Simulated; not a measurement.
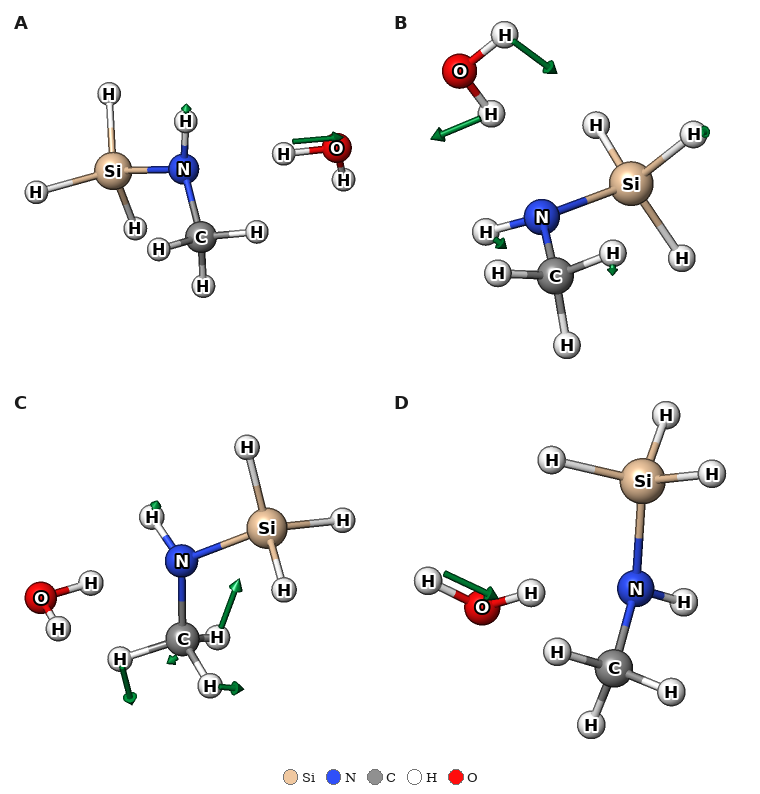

4 normal modes of one molecule or complex, as arrows. Harmonic vibrations computed with RKS PBE0-D4/def2-TZVP at a stationary point of the same level.

Question: Match the panels to the wavenumbers 364 cm⁻¹, 1151 cm⁻¹, 3609 cm⁻¹, 3918 cm⁻¹.

Answer: A: 3609 cm⁻¹, O–H stretching
B: 364 cm⁻¹
C: 1151 cm⁻¹, H–C–N bending
D: 3918 cm⁻¹, O–H stretching

Cost: the PBE0-D4/def2-TZVP vibrational analysis behind this (13 atoms in its input) took 5.1 min of wall time on 4 threads of Intel Xeon at 2.5 GHz. The host was shared, and the program was a development build.
